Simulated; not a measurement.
# How the atoms sit in TiC

TiC in the orthorhombic space group Pmma, a = 5.349 Å, b = 2.871 Å and c = 2.697 Å. The picture shows the structure after relaxing cell and atoms with PBEsol.

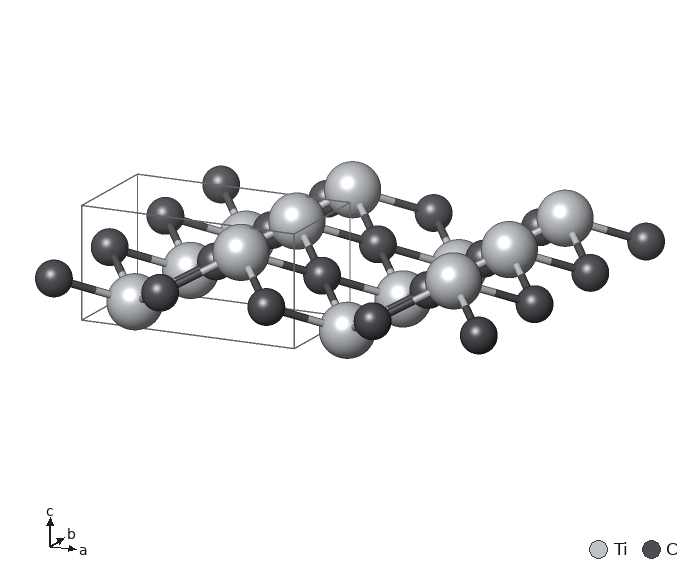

Thin lines mark the conventional cell. Atoms beyond the cell are drawn where they complete the neighbours of those inside.

Around each Ti lie four C, 2.10 Å away. Each C is bound to four Ti. The bonds drawn link the atoms into layers; none run from one layer to the next.

The conventional cell holds 2 formula units in 41.4 Å³, which makes a density of 4.80 g/cm³. This arrangement was built for the calculation; it isn't taken from a measured crystal.

Run time: 29 s on 4 threads of Arm Neoverse V1, shared host (cell relaxation, PBEsol, TiC, 4 atoms, k-mesh 8×12×14, cutoff 420 eV).
